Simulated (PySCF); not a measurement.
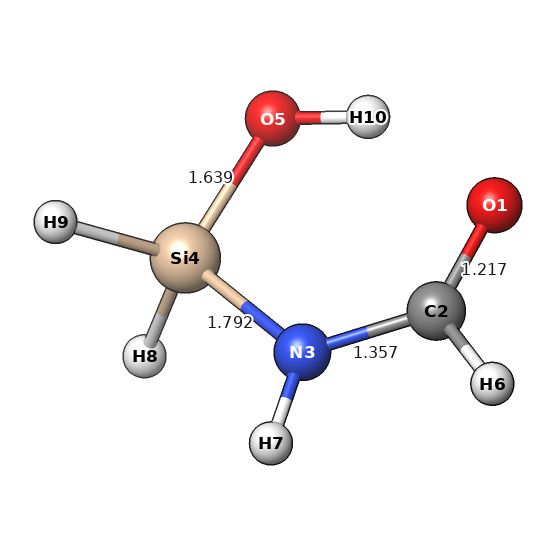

The numbers beside the sticks are distances in Å. Sticks don't show bond order. The computed structure is the end point of a PBE0-D3(BJ)/def2-SVP optimisation. No frequency run is at hand to confirm it as a minimum.

Question: Which of the marked bonds are single, double, triple or aromatic?

Answer: O1–C2 double; C2–N3 single; N3–Si4 single; Si4–O5 single.

Question: Write the SMILES.

Answer: O=CN[SiH2]O

The PBE0-D3(BJ)/def2-SVP geometry optimisation behind this (10 atoms in its input) took 16 s of wall time on one thread (processor not recorded).
